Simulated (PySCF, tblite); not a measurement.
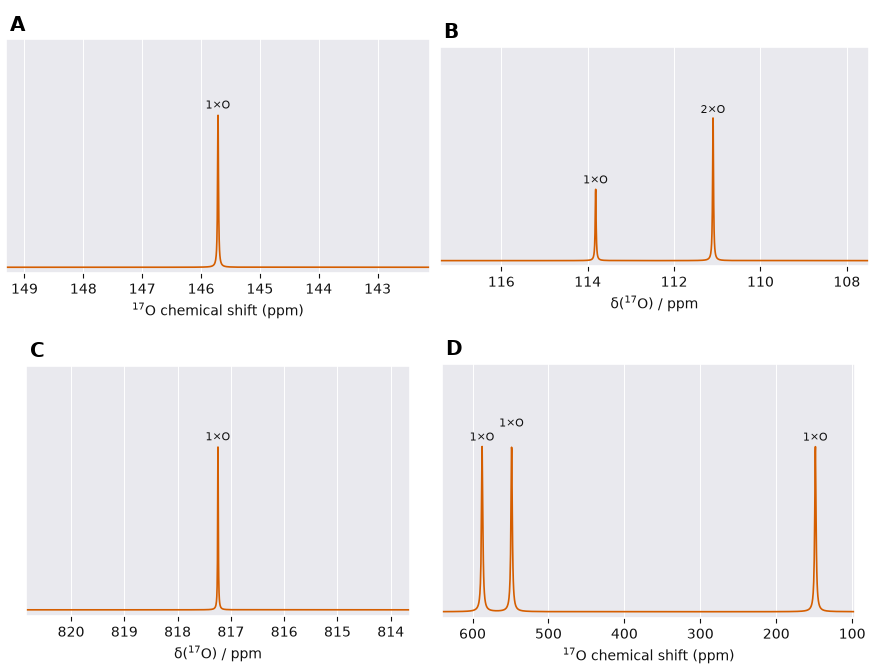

GIAO shifts, PBE0/pcSseg-1, PySCF, at a GFN2-xTB geometry (a minimum by its frequencies), against H₂O for ¹⁷O computed at the same level (¹⁷O: a single water molecule, while the usual scale starts at liquid water and gives values some tens of ppm lower). Gas phase, fully decoupled, line heights follow the number of nuclei, widths are arbitrary (no quadrupolar broadening); values of one conformer, averaged over nuclei that symmetry or rotation about single bonds exchange, these motions taken as fast; other conformers aren't averaged in.

**Assign the panels.**
1. C₂H₇BO₃Si, SMILES OB(O)/C=C/O[SiH3]
2. C₅H₈BF₃O, SMILES B/C=C\[C@@H](C)OC(F)(F)F
3. C₆H₇BO₃, SMILES BCc1c(OC)c(=O)c1=O
4. C₃H₇F₃Ge₂O, SMILES O=[C]([GeH2][CH2][GeH3])C(F)(F)F, singlet

A: 2 (145.7 (1 O) ppm)
B: 1 (113.8 (1 O), 111.1 (2 O) ppm)
C: 4 (817.2 (1 O) ppm)
D: 3 (587.3 (1 O), 548.5 (1 O), 148.4 (1 O) ppm)

Limits of at least one run: relativity, spin-orbit coupling included, is left out, which matters for Ge nuclei and their neighbours; the tight-binding geometry is rougher than a DFT one and adds to the error.

Wall times with 14 to 18 atoms in the input: PBE0/pcSseg-1 NMR shielding in PySCF (4 runs), 36 s to 1.8 min each. They ran on one thread of Arm Neoverse N1. The hosts were shared with other jobs, which can slow a run.
